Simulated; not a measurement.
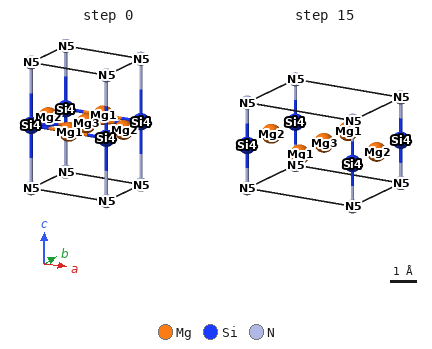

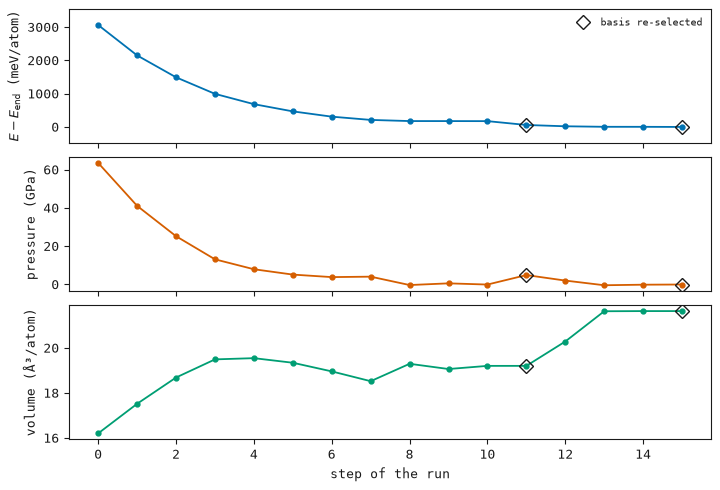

First and last geometry of a relaxation of solid Mg3SiN (a generated structure, set up in P6/mmm) (coarse preliminary run), with the history of the run. The picture is a ball-and-stick view of the cell of the calculation, seen slightly off an axis.

Level of theory: DFT PBE, scalar-relativistic, plane waves, PAW.

Input
```yaml
crystal:
  lattice:
    - [4.35253383, 0.0, 0.0]
    - [-2.17626691, 3.76940486, 0.0]
    - [0.0, 0.0, 4.93844753]
  atoms:
    - { symbol: Mg, position: [0.5, 0.0, 0.5] }
    - { symbol: Mg, position: [0.0, 0.5, 0.5] }
    - { symbol: Mg, position: [0.5, 0.5, 0.5] }
    - { symbol: Si, position: [0.0, 0.0, 0.5] }
    - { symbol: "N", position: [0.0, 0.0, 0.0], spin: 1.0 }
basis:
  ecutwfc: 420
kpoints:
  mp_grid: { grid: [6, 6, 4] }
hamiltonian:
  xc: pbe
scf:
  occupations: { method: gaussian, width: 0.1 }
  lower_state_search: "off"
output:
  forces: true
  stress: true
  eigenvalues: true
  populations: true
magnetization:
  spin_polarized: true
relax:
  adjacent_minimum: "off"
  f_tol: 0.04
  max_steps: 70
  cell: { stress_tol: 0.4 }
```

Run as
```bash
dft run input.yaml --threads 1 --pin off --max-ram 2560MiB --backend cpu --events-out ev --progress --plain --runs-dir out
```

> Read the history and describe the run.

It converged. No atom moves by more than 0.005 Å relative to the cell. The volume changes by +33.5 %, with a = b 4.353 → 6.094 Å (+40.0 %), c 4.938 → 3.364 Å (−31.9 %). Near-neighbour distances that change, for instance: Mg1–Si4 2.176 → 3.047 Å, Mg1–Mg2 2.176 → 3.047 Å, Si4–N5 2.469 → 1.682 Å. Bonds break: Mg1–Si4 (2.18 → 3.05 Å), Mg2–Si4 (2.18 → 3.05 Å), Mg3–Si4 (2.18 → 3.05 Å). The space group stays P6/mmm (No. 191). After 13 accepted moves (15 points after the start) the energy has fallen by 3061 meV per atom. All forces vanish by symmetry, so only the cell relaxes. The pressure goes from 63.48 to −0.07 GPa. The SCF was repeated twice at an unchanged geometry on a basis and grid sized afresh for the cell, which shifted the energy by 115 meV per atom at most. The program noted that the starting moments weren't kept. The run may lie on a higher electronic state than the lowest, so the end point isn't shown to be the ground-state structure. Cost: 120 s on 1 thread of Intel(R) Xeon(R) Platinum 8488C (Sapphire Rapids), with other jobs on the host, peak memory 0.48 GiB.

| step | E − E(0), meV/atom | pressure, GPa | volume, Å³/atom | note |
| --- | --- | --- | --- | --- |
| 0 | 0.00 | 63.48 | 16.204 |  |
| 1 | -912.42 | 41.04 | 17.519 |  |
| 2 | -1570.05 | 25.18 | 18.685 |  |
| 3 | -2067.05 | 13.10 | 19.490 |  |
| 4 | -2376.55 | 7.91 | 19.545 |  |
| 5 | -2593.85 | 5.12 | 19.341 |  |
| 6 | -2752.26 | 3.80 | 18.957 |  |
| 7 | -2850.09 | 4.04 | 18.522 |  |
| 8 | -2884.63 | -0.35 | 19.294 |  |
| 9 | -2885.29 | 0.54 | 19.062 |  |
| 10 | -2886.83 | -0.09 | 19.202 |  |
| 11 | -3002.18 | 4.86 | 19.202 | same geometry, new basis |
| 12 | -3041.36 | 1.99 | 20.285 |  |
| 13 | -3056.93 | -0.45 | 21.628 |  |
| 14 | -3057.74 | -0.17 | 21.636 |  |
| 15 | -3061.36 | -0.07 | 21.636 | same geometry, new basis |
